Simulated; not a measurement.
# H-type VSe2 bilayer (3R stacking) in a perpendicular field

Wanted: the out-of-plane response of the H-type VSe2 bilayer (3R stacking). A positive field points along +c.

Program: an electronic-structure code. Level of theory: plane-wave DFT, PBE-D3(BJ), built-in PAW. Results are calculated unless marked as measured.

In doubt: warnings of the run leave room for a lower electronic state, so energies may not be the lowest and differences between runs may mislead.

## 1. Set-up

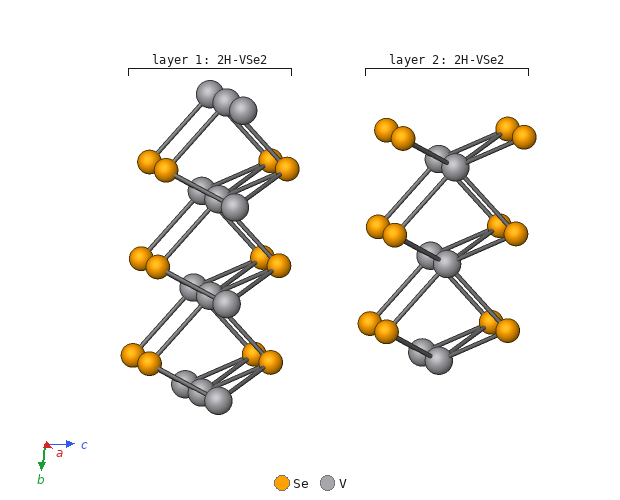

Start, viewed from the side, with the c axis across the page; selenium orange, vanadium grey. 2×3×1 cells are drawn. Bonds to atoms that aren't drawn are left out. Some periodic images of atoms are drawn too.

The cell holds 6 atoms: 4 Se and 2 V. Its edges and angles: a = 3.330 Å, b = 3.330 Å, c = 51.184 Å, α = 90.0°, β = 90.0°, γ = 120.0°. Regions: layer 1: 2H-VSe2, 3 atoms (2 Se and 1 V); layer 2: 2H-VSe2, 3 atoms (2 Se and 1 V). Vacuum lies along c.

As a file:

```cif
data_structure
_symmetry_space_group_name_H-M 'P 1'
_symmetry_Int_Tables_number 1
_cell_length_a 3.3300
_cell_length_b 3.3300
_cell_length_c 51.1835
_cell_angle_alpha 90.000
_cell_angle_beta 90.000
_cell_angle_gamma 120.000
_cell_volume 491.53
loop_
_atom_site_label
_atom_site_type_symbol
_atom_site_fract_x
_atom_site_fract_y
_atom_site_fract_z
_atom_site_occupancy
Se1 Se 0.33333 0.66667 0.40150 1
V2 V 0.00000 0.00000 0.43561 1
Se3 Se 0.33333 0.66667 0.46972 1
Se4 Se 0.66667 0.33333 0.53028 1
V5 V 0.33333 0.66667 0.56439 1
Se6 Se 0.66667 0.33333 0.59850 1
```

## 2. Relaxation

The starting cell is a guess, so the in-plane lattice and the atoms are relaxed first, with the slab cut off from its images along the normal.

input.yaml

```yaml
crystal:
  lattice:
    - [3.33, 0.0, 0.0]
    - [-1.665, 2.8838645946, 0.0]
    - [0.0, 0.0, 51.183533776]
  atoms:
    - { symbol: Se, position: [0.3333333333, 0.6666666667, 0.4014963111] }
    - { symbol: V, position: [0.0, 0.0, 0.4356065671], spin: 1.0 }
    - { symbol: Se, position: [0.3333333333, 0.6666666667, 0.4697168233] }
    - { symbol: Se, position: [0.6666666667, 0.3333333333, 0.5302831767] }
    - { symbol: V, position: [0.3333333333, 0.6666666667, 0.5643934329], spin: -1.0 }
    - { symbol: Se, position: [0.6666666667, 0.3333333333, 0.5985036889] }
  periodic: [true, true, false]
magnetization:
  spin_polarized: true
kpoints:
  mp_grid: { grid: [12, 12, 1] }
hamiltonian:
  xc: pbe
  dispersion: d3bj
scf:
  occupations: { method: fermi_dirac, width: 0.05 }
  convergence: { dr2_threshold: 1.0e-09 }
relax:
  f_tol: 0.004
  max_steps: 90
  cell: {}
output:
  write_potential: true
  write_density: true
  volumetric_format: npy
```

Started as:

```console
dft run input.yaml --threads 4 --pin off --max-ram 12288MiB --backend cpu --events-out ev --progress --plain --runs-dir out
```

Numbers of over 12 decimals in the logs are rounded to 6 here.

Output:

```text
Warning: relax.cell: scf.convergence.dr2_threshold = 1e-9 eV is looser than the 1.48754800004e-10 eV advised for a relaxation that steers and ends on the stress (1e-10 eV for each atom of the cell: 6, times the square of relax.cell.stress_2d_tol = 0.05 N/m over 20.1 Å (the atoms' height at the walk's start and 5 Å past either face), 2.490e-2 GPa, over a crystal's default 0.05). What an SCF threshold leaves in a stress goes as its square root, and in the free energy as the threshold itself, and one threshold admits the most on a small cell: [figures from the program's tests cut] Set scf.convergence.dr2_threshold to 1.48754800004e-10 eV or tighter. [rest of the remark cut]
Engine: dft, aarch64-unknown-linux-gnu
Pseudopotentials: kind: paw
Pseudopotential: Se, paw, valence charge 16, recommended cutoff 420 eV (normal), Se.paw
Pseudopotential: V, paw, valence charge 13, recommended cutoff 420 eV (normal), V.paw
Functional definition: PBE
  parameter kappa = 0.804
  parameter beta = 0.066725
  exchange = pbe_x(kappa = kappa, mu = beta*pi^2/3)
  correlation = pbe_c(beta = beta)
Crystal: 6 atoms, lattice volume = 491.529 Å³
Basis set: ecut = 420 eV, 9723 PW (Γ), exchange–correlation on 48×48×720 points (8 copies of the dense FFT grid, shifted against one another)
Bands: 56, of which v1, the nominal top of the filled ones, is band 45 counted from 1 (44 counted from 0)
Symmetry: 6 space group operations
Space group: P3m1 (ITA 156), of the structure as read, at distance tolerance 7.9e-5 Å
Magnetic group: BNS 156.49 (UNI 1279), of the structure as read, at distance tolerance 7.9e-5 Å
k-points: 19 of 144 (time reversal used)
Non-local potential: Se, projectors of the file, l = 0: 2, l = 1: 2, l = 2: 3, l = 3: 1
Non-local potential: V, projectors of the file, l = 0: 3, l = 1: 2, l = 2: 3, l = 3: 1
PAW form: soft (Blöchl's): semilocal exchange-correlation on the pseudo side does not see the compensation charge
PAW one-centre angular grid: Se, 590 points (default); XC on 64 Gauss nodes
PAW one-centre angular grid: V, 590 points (default); XC on 64 Gauss nodes
Initial density: superposition of atomic densities (neutral atoms: chi_scale 0, normalization atom)
Starting moments: Σ|m| = 2 μB on 2 of 6 sites
Starting magnetic order: compensated ferrimagnet; no operation exchanges its spin sublattices
Initial wavefunctions: pseudopotential atomic-orbital guess
Functional: x = pbe(κ = 0.804, μ = 0.219515), c = pbe(β = 0.066725)
SCF iter   1: F=—  HF=-27708.038121 eV  |F-HF|=—  |Δ(HF+E_count)|=         —  Δρ=1.15e-2 (↑1.15e-2 ↓1.15e-2)  dr2=2.96e0  dr2_m=4.95e-2  M=-0.002 μB ∫|m|=2.113 μB  β_m=0.30  ethr=3.10e-3  ⟨swp⟩=11.8  Hψ=10647  notcnv=0  defer=27
Mixer restart at iter 1: flushing history
preconditioner: auto → LDOS  [metal: Δε(μ)=0.007 eV  Ē_g=7.615 eV  σ=0.050 eV  W_gap=0.04  n_scr=32 (ndim 8)  ℏωp=9.8 eV  f_vac=0.729  D(μ)=2.32/eV (n_scr^D=14)]
spin=Collinear: LDOS preconditioning applied to the charge; magnetization (m = ρ↑ − ρ↓) channel mixes plain (no charge-response kernel on spin).
SCF iter   2: F=—  HF=-27707.052653 eV  |F-HF|=—  |Δ(HF+E_count)|=   9.85e-1  Δρ=6.06e-3 (↑6.02e-3 ↓6.06e-3)  dr2=6.15e-1  dr2_m=2.08e-2  M=-0.001 μB ∫|m|=2.202 μB  β_m=0.39  ethr=3.10e-3  ⟨swp⟩=3.0  Hψ=3791  notcnv=0  defer=76
SCF iter   3: F=—  HF=-27706.929844 eV  |F-HF|=—  |Δ(HF+E_count)|=   1.23e-1  Δρ=2.56e-3 (↑2.56e-3 ↓2.56e-3)  dr2=6.16e-2  dr2_m=7.96e-3  M=-0.001 μB ∫|m|=2.307 μB  β_m=0.55  ethr=6.83e-4  ⟨swp⟩=2.7  Hψ=3185  notcnv=0  defer=76
SCF iter   4: F=—  HF=-27707.016611 eV  |F-HF|=—  |Δ(HF+E_count)|=         —  Δρ=2.27e-3 (↑2.27e-3 ↓2.20e-3)  dr2=8.34e-3  dr2_m=2.12e-2  M=0.001 μB ∫|m|=2.665 μB  β_m=0.55  ethr=6.84e-5  ⟨swp⟩=3.0  Hψ=4143  notcnv=0  defer=76
SCF iter   5: F=—  HF=-27707.025451 eV  |F-HF|=—  |Δ(HF+E_count)|=         —  Δρ=1.62e-3 (↑1.62e-3 ↓1.59e-3)  dr2=1.40e-3  dr2_m=1.13e-2  M=0.001 μB ∫|m|=2.799 μB  β_m=0.55  ethr=9.27e-6  ⟨swp⟩=2.7  Hψ=3723  notcnv=0  defer=76
SCF iter   6: F=—  HF=-27707.025540 eV  |F-HF|=—  |Δ(HF+E_count)|=   8.89e-5  Δρ=9.23e-4 (↑9.23e-4 ↓8.99e-4)  dr2=6.09e-4  dr2_m=3.67e-3  M=0.001 μB ∫|m|=2.843 μB  β_m=0.78  ethr=1.55e-6  ⟨swp⟩=3.0  Hψ=3754  notcnv=0  defer=76
SCF iter   7: F=—  HF=-27707.026936 eV  |F-HF|=—  |Δ(HF+E_count)|=   1.40e-3  Δρ=2.74e-4 (↑2.68e-4 ↓2.74e-4)  dr2=2.00e-2  dr2_m=2.89e-5  M=0.001 μB ∫|m|=2.910 μB  β_m=0.49  ethr=6.77e-7  ⟨swp⟩=3.3  Hψ=4743  notcnv=0  defer=76  recentre
SCF iter   8: F=—  HF=-27707.025815 eV  |F-HF|=—  |Δ(HF+E_count)|=   1.12e-3  Δρ=6.17e-5 (↑6.09e-5 ↓6.17e-5)  dr2=2.25e-5  dr2_m=1.27e-5  M=0.001 μB ∫|m|=2.913 μB  β_m=0.75  ethr=6.77e-7  ⟨swp⟩=3.7  Hψ=4590  notcnv=0  defer=76
SCF iter   9: F=—  HF=-27707.025851 eV  |F-HF|=—  |Δ(HF+E_count)|=   3.59e-5  Δρ=3.19e-5 (↑3.19e-5 ↓2.44e-5)  dr2=2.22e-5  dr2_m=1.83e-6  M=0.001 μB ∫|m|=2.921 μB  β_m=0.65  ethr=2.49e-8  ⟨swp⟩=3.2  Hψ=3890  notcnv=0  defer=76
SCF iter  10: F=—  HF=-27707.025852 eV  |F-HF|=—  |Δ(HF+E_count)|=   8.17e-7  Δρ=1.07e-5 (↑1.07e-5 ↓1.01e-5)  dr2=2.19e-6  dr2_m=2.79e-7  M=0.001 μB ∫|m|=2.922 μB  β_m=0.67  ethr=2.46e-8  ⟨swp⟩=2.7  Hψ=3077  notcnv=0  defer=76
SCF iter  11: F=—  HF=-27707.025853 eV  |F-HF|=—  |Δ(HF+E_count)|=   1.01e-6  Δρ=7.75e-6 (↑7.75e-6 ↓7.03e-6)  dr2=6.33e-6  dr2_m=6.61e-8  M=0.001 μB ∫|m|=2.922 μB  β_m=0.67  ethr=2.44e-9  ⟨swp⟩=3.0  Hψ=3584  notcnv=0  defer=76
SCF iter  12: F=—  HF=-27707.025852 eV  |F-HF|=—  |Δ(HF+E_count)|=   1.96e-7  Δρ=3.25e-6 (↑3.25e-6 ↓1.64e-6)  dr2=6.11e-8  dr2_m=2.03e-8  M=0.001 μB ∫|m|=2.923 μB  β_m=0.62  ethr=2.44e-9  ⟨swp⟩=3.0  Hψ=2962  notcnv=0  defer=76
SCF iter  13: F=—  HF=-27707.025852 eV  |F-HF|=—  |Δ(HF+E_count)|=   1.43e-8  Δρ=1.11e-6 (↑7.99e-7 ↓1.11e-6)  dr2=1.92e-8  dr2_m=1.90e-9  M=0.001 μB ∫|m|=2.923 μB  β_m=0.58  ethr=6.79e-11  ⟨swp⟩=3.8  Hψ=4558  notcnv=0  defer=76
SCF iter  14: F=—  HF=-27707.025852 eV  |F-HF|=—  |Δ(HF+E_count)|=   2.68e-8  Δρ=3.42e-7 (↑3.42e-7 ↓3.37e-7)  dr2=1.28e-9  dr2_m=3.50e-10  M=0.001 μB ∫|m|=2.923 μB  β_m=0.64  ethr=2.14e-11  ⟨swp⟩=2.8  Hψ=3514  notcnv=0  defer=76
SCF iter  15: F=—  HF=-27707.025852 eV  |F-HF|=—  |Δ(HF+E_count)|=   1.04e-8  Δρ=1.43e-7 (↑1.23e-7 ↓1.43e-7)  dr2=9.19e-10  dr2_m=3.34e-11  M=0.001 μB ∫|m|=2.923 μB  β_m=0.55  ethr=1.43e-12  ⟨swp⟩=3.2  Hψ=4268  notcnv=0  defer=76
SCF iter  16: F=—  HF=-27707.025852 eV  |F-HF|=—  |Δ(HF+E_count)|=   1.92e-9  Δρ=1.13e-7 (↑1.13e-7 ↓9.32e-8)  dr2=1.54e-9  dr2_m=1.53e-11  M=0.001 μB ∫|m|=2.923 μB  β_m=0.46  ethr=1.02e-12  ⟨swp⟩=3.0  Hψ=3111  notcnv=0  defer=76
[...]
Initial wavefunctions: pseudopotential atomic-orbital guess (no wavefunctions were taken with the density)
iter 1 solved again at ethr=7.88e-7 eV; its pass at ethr=3.10e-3 eV (dr2=7.09e-4 eV) is discarded
SCF iter   1: F=—  HF=-27707.649595 eV  |F-HF|=—  |Δ(HF+E_count)|=         —  Δρ=6.88e-6 (↑6.88e-6 ↓6.44e-6)  dr2=4.11e-7  dr2_m=1.17e-8  M=0.004 μB ∫|m|=2.364 μB  β_m=0.65  ethr=7.88e-7  ⟨swp⟩=5.9  Hψ=18027  notcnv=0
eigensolver tolerance schedule: the retry pair's looser diagonalisation over-reported the residual by 1725.66 of it (diagonalisation noise at 0.78 of the residual, at the tolerance the schedule requests for it); recorded, not acted on — ethr = c·dr2/N_el stays at c = 1.0e-1
preconditioner: auto → LDOS  [metal: Δε(μ)=0.016 eV  Ē_g=7.770 eV  σ=0.050 eV  W_gap=0.08  n_scr=26 (ndim 8)  ℏωp=9.9 eV  f_vac=0.746  D(μ)=1.70/eV (n_scr^D=12)]
spin=Collinear: LDOS preconditioning applied to the charge; magnetization (m = ρ↑ − ρ↓) channel mixes plain (no charge-response kernel on spin).
SCF iter   2: F=—  HF=-27707.649510 eV  |F-HF|=—  |Δ(HF+E_count)|=   8.49e-5  Δρ=3.75e-6 (↑3.28e-6 ↓3.75e-6)  dr2=1.62e-7  dr2_m=4.08e-9  M=0.004 μB ∫|m|=2.364 μB  β_m=0.46  ethr=4.56e-10  ⟨swp⟩=5.2  Hψ=6154  notcnv=0
SCF iter   3: F=—  HF=-27707.649510 eV  |F-HF|=—  |Δ(HF+E_count)|=   5.03e-9  Δρ=1.87e-6 (↑1.72e-6 ↓1.87e-6)  dr2=2.45e-8  dr2_m=3.73e-10  M=0.004 μB ∫|m|=2.364 μB  β_m=0.53  ethr=1.80e-10  ⟨swp⟩=3.3  Hψ=4291  notcnv=0
SCF iter   4: F=—  HF=-27707.649510 eV  |F-HF|=—  |Δ(HF+E_count)|=   5.63e-8  Δρ=7.91e-7 (↑7.24e-7 ↓7.91e-7)  dr2=9.71e-9  dr2_m=1.71e-10  M=0.004 μB ∫|m|=2.364 μB  β_m=0.51  ethr=2.72e-11  ⟨swp⟩=3.2  Hψ=4658  notcnv=0
SCF iter   5: F=—  HF=-27707.649510 eV  |F-HF|=—  |Δ(HF+E_count)|=   2.70e-8  Δρ=3.31e-7 (↑3.18e-7 ↓3.31e-7)  dr2=8.06e-10  dr2_m=8.38e-11  M=0.004 μB ∫|m|=2.364 μB  β_m=0.63  ethr=1.08e-11  ⟨swp⟩=2.5  Hψ=2642  notcnv=0
SCF iter   6: F=—  HF=-27707.649510 eV  |F-HF|=—  |Δ(HF+E_count)|=   2.31e-8  Δρ=1.45e-7 (↑1.40e-7 ↓1.45e-7)  dr2=3.70e-10  dr2_m=3.93e-11  M=0.004 μB ∫|m|=2.364 μB  β_m=0.63  ethr=1.00e-12  ⟨swp⟩=4.2  Hψ=5359  notcnv=0
SCF iter   7: F=-27707.649510 eV  HF=-27707.649510 eV  |F-HF|=1.05e-9  |Δ(HF+E_count)|=   6.57e-9  Δρ=5.89e-8 (↑4.16e-8 ↓5.89e-8)  dr2=8.26e-11  dr2_m=1.69e-12  M=0.004 μB ∫|m|=2.364 μB  ethr=1.00e-12  ⟨swp⟩=11.9  Hψ=14286  notcnv=0
SCF 8 converged in 7 iterations: F = -27707.649510 eV  dr2 = 8.26e-11
relax step   8: F+E_penalty+E_count = -27707.64950972 eV  Δ(F+E_penalty+E_count) = +4.367e-4 eV  max|allowed force component| = 4.846e-4 eV/Å  Δτ_max = 0.0000 Å  P = -0.007 N/m  Ω = 480.582 Å³  fix = [c, alpha, beta]  reactions: c -0.000 N/m  stress off target by 6.61e-3 N/m on what of the cell is left free  SCF on the basis re-selected at this cell (its energy is not comparable with the rows above)  (7 SCF iters)
basis re-selected at this cell: Δ(F+E_penalty+E_count) = +4.367e-4 eV, ΔP = +0.006 N/m vs the last step (what re-selecting the basis moved, of the pressure what is left beyond the Pulay correction that the steps carried, after the strain that the cell walked since its last selection, with what the two solves' SCF thresholds leave and, on support functions, any second-order correction that the steps lacked; it is no m [...]
WARN: The output density's exchange-correlation potential varies sharply where the density is thin. Do not read a vacuum level from v_tot or v_xc, or from such a field of the output density. On a cell that repeats whose density bears no net charge and no dipole along the vacuum's axis use v_es (v_loc + v_h of the components); under efield.dipole_correction with no amplitude use v_es + v_field, which holds any externa [...]
WARN: an SCF from ferromagnetic starting moments (0.00, -1.00, 0.00, 0.00, -1.00, 0.00 Bohr magnetons, atom by atom) was not made, by what the run has read of turns of its moments that order reads lower: the deck asks for what bars it, or types moments that do (magnetization.spin_polarized, in the input reference, names some of the keys), or the run goes by scf.lower_state_search: light, the default, which as a rule tries one only behind a close that has lost an order of both signs, or on which an open d or half-filled 4f shell of a PAW file has lost a moment that was set nearer to Hund's than to what is left; [rest of the remark cut]
SCF converged after 7 iterations
Magnetization: 0.0040 μB (45.0020 up, 44.9980 down)
Absolute magnetization: 2.3545 μB (∫|ρ↑−ρ↓|, with the PAW one-centre terms)
Spin contamination: 0.9440 ħ² per cell (⟨S²⟩ above its minimum at these occupations)
Per-site moments (μB) at R_I (Å): [(-0.043960, 1.026920), (0.840349, 1.022041), (-0.036489, 1.022041), (0.039322, 1.023213), (-0.835350, 1.023213), (0.041138, 1.025647)]
Free energy (F): -27707.649510 eV
Harris-Foulkes:  -27707.649510 eV  (|F-HF|=1.05e-9)
Internal energy: -27707.635408 eV  (E = F + TS)
E sigma→0 (E₀):  -27707.642459 eV
Entropy (-TS):   -0.014102 eV (-2.350 meV/atom)
Fermi energy:    -5.416068 eV
--- Per-component energies (eV) ---
  E_band       = -3261.170937
  E_kinetic    = 1149.441134
  E_local      = -705240.694866  (includes V_loc(G=0)·N_el)
  E_nonlocal   = -2473.362282
  E_hartree    = 351774.723964
  E_xc         = -679.571816
  E_vxc        = -725.885714  (∫ρ·V_xc dr)
  E_paw        = -9870.972121  (= ΣΔE_a)
  E_vpaw       = 479.884389  (= ΣTr[D̂ρ^β])
  E_aug_tail   = -0.001797  (compensation charges beyond the density's cutoff)
  E_ewald      = 337635.125584
  E_disp       = -2.323207  (pairwise vdW)
  E_smearing   = -0.014102  (= −TS)
  E_closure    = 0.000000  (closes the sum)
  Σ components = -27707.649510   (vs F -27707.649510, Δ=0.00e0)
--- Forces (eV/Å), atoms counted from 1 ---
  atom   1  Se     0.00000000    -0.00000000     0.00020759
  atom   2  V      0.00000000     0.00000000     0.00042805
  atom   3  Se     0.00000000    -0.00000000     0.00032139
  atom   4  Se     0.00000000    -0.00000000    -0.00048429
  atom   5  V      0.00000000     0.00000000    -0.00032530
  atom   6  Se     0.00000000    -0.00000000    -0.00014585
  max |Σ_I F_I| component: 1.60e-6 eV/Å
--- 2D stress c σ (N/m, compression-positive) ---
       -0.006609       0.000000      -0.000000
        0.000000      -0.006609      -0.000000
       -0.000000      -0.000000      -0.000000
  P = ½ c Tr σ = -0.0066 N/m
--- Band table (eV; the first three rows and the last of 38) ---
  k-point 0 ↑: bands = [... 41 lower, -6.1808, -5.8777, -5.8777, -5.4078, -4.3934, -2.7394, -2.7394, -2.6268, ... 7 higher]
  k-point 1 ↑: bands = [... 41 lower, -6.1156, -6.0173, -5.9391, -5.4356, -4.4935, -3.0378, -3.0004, -2.8434, ... 7 higher]
  k-point 2 ↑: bands = [... 41 lower, -6.4506, -6.3472, -6.0520, -5.6239, -4.7666, -3.6478, -3.4312, -3.1997, ... 7 higher]
  k-point 18 ↓: bands = [... 41 lower, -8.2806, -6.9732, -6.7542, -5.4637, -4.6899, -4.5973, -3.5956, -3.5584, ... 7 higher]
  the weakly bound empty levels are not read free of the cell's end (no_gap_told)
--- Relaxed structure (7 steps of the walk, 6 accepted, 1 SCFs on fresh bases) ---
  F+E_penalty+E_count = -27707.64950972 eV   max|allowed force component| = 4.846e-4 eV/Å   (the final SCF, on the basis selected at the relaxed cell)
  cell:  # Å, volume = 480.5815 Å³
    - [3.292707, 0, 0]
    - [-1.646353, 2.851568, 0]
    - [0, 0, 51.183533776]
  atoms:
    - { symbol: Se, position: [0.333333, 0.666667, 0.408490] }
    - { symbol: V, position: [-1.1187085689565622e-17, -3.392348130790114e-17, 0.439894] }
    - { symbol: Se, position: [0.333333, 0.666667, 0.470939] }
    - { symbol: Se, position: [0.666667, 0.333333, 0.529034] }
    - { symbol: V, position: [0.333333, 0.666667, 0.560166] }
    - { symbol: Se, position: [0.666667, 0.333333, 0.591476] }
```

Wall time 4.7 min (4 threads of Arm Neoverse V1, shared host); peak memory 1.4 GiB; 18 min of CPU time.

Step by step:

```csv
step,energy less that of the first step (eV),largest force component (eV/Å),volume (Å³)
1,0.0000,1.7711,491.53
2,-0.5299,0.6560,489.45
3,-0.6176,0.1147,481.71
4,-0.6115,0.1768,480.12
5,-0.6235,0.0891,480.65
6,-0.6241,0.0047,480.46
7,-0.6241,0.0004,480.58
8*,-0.6237,0.0005,480.58
```

Relaxation steps marked * repeat the geometry before them on a plane-wave basis chosen anew for their cell, so energy and pressure can jump there. Relaxation step 4 was tried and not accepted.

Forces are held to the 6 operations that the run works with; a distortion that breaks them can't arise in this run.

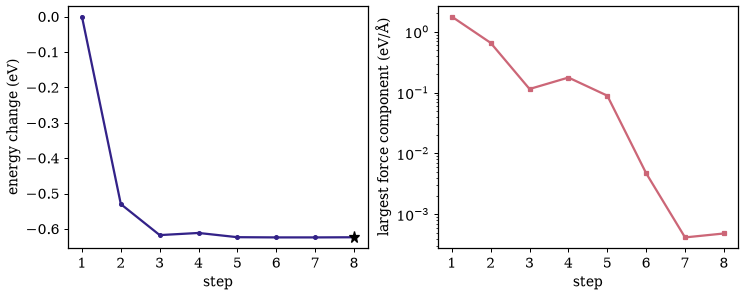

Energy and largest force along the relaxation. Stars mark steps on a basis chosen anew.

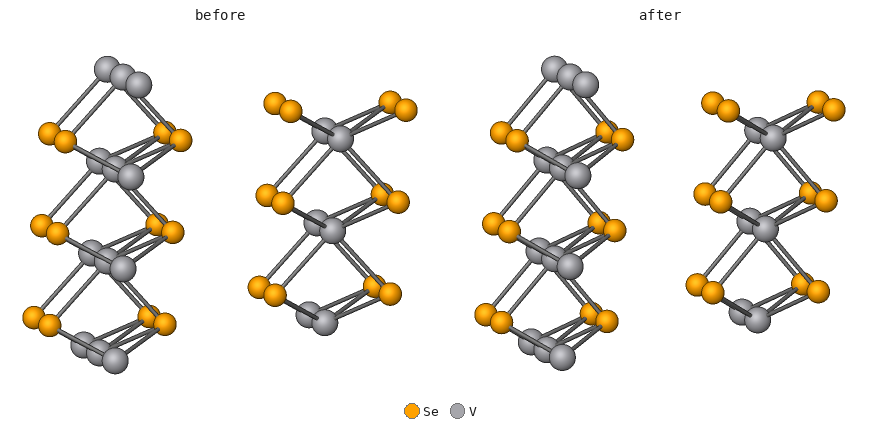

Before and after, at one scale. Bonds to atoms that aren't drawn are left out.

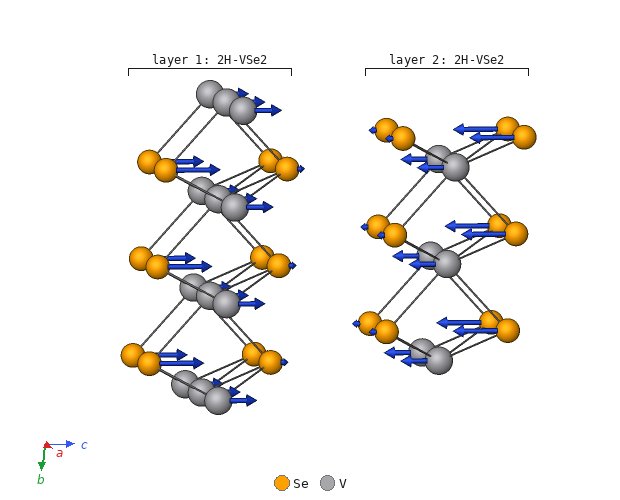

Displacements in the relaxation, exaggerated, measured against the changing cell; the longest in the cell stands for 0.36 Å. Bonds to atoms that aren't drawn are left out. 2×3×1 cells are drawn. Some periodic images of atoms are drawn too.

```csv
cell as run,before,after,change
a (Å),3.330,3.293,-1.1 %
b (Å),3.330,3.293,-1.1 %
```

The atoms that moved most (Å, along periodic axes as changes of fractional coordinates times the final cell, across vacuum about the mean position):

```csv
atom,dx,dy,dz,length
Se6,0.000,0.000,-0.360,0.360
Se1,0.000,0.000,0.358,0.358
V2,0.000,0.000,0.219,0.219
V5,0.000,0.000,-0.216,0.216
Se4,0.000,0.000,-0.064,0.064
Se3,0.000,0.000,0.063,0.063
```

Final coordinates:

```cif
data_structure
_symmetry_space_group_name_H-M 'P 1'
_symmetry_Int_Tables_number 1
_cell_length_a 3.2927
_cell_length_b 3.2927
_cell_length_c 51.1835
_cell_angle_alpha 90.000
_cell_angle_beta 90.000
_cell_angle_gamma 120.000
_cell_volume 480.58
loop_
_atom_site_label
_atom_site_type_symbol
_atom_site_fract_x
_atom_site_fract_y
_atom_site_fract_z
_atom_site_occupancy
Se1 Se 0.33333 0.66667 0.40849 1
V2 V 0.00000 0.00000 0.43989 1
Se3 Se 0.33333 0.66667 0.47094 1
Se4 Se 0.66667 0.33333 0.52903 1
V5 V 0.33333 0.66667 0.56017 1
Se6 Se 0.66667 0.33333 0.59148 1
```

Numbers from this step:

* energy at zero smearing: -27707.6425 eV
* total moment: 0 μB
* site moments: -0.04396, 0.8403, -0.03649, 0.03932, -0.8353, 0.04114 μB

[end of part 1 of 4]

[Logs are printed without paths, hosts, clocks, repeated set-up lines and the standing remarks that a program may print on its own settings, such as how far it seeks lower states.]

[Hosts, paths, dates, database ids (printed as entryN), source tags and the programs' standing remarks are cut or masked in the printed files.]

[Maps of the electrostatic potential energy from the program leave out the sawtooth potential of an applied field or a dipole correction, so their vacuum need not be flat; planar profiles and work functions include it.]
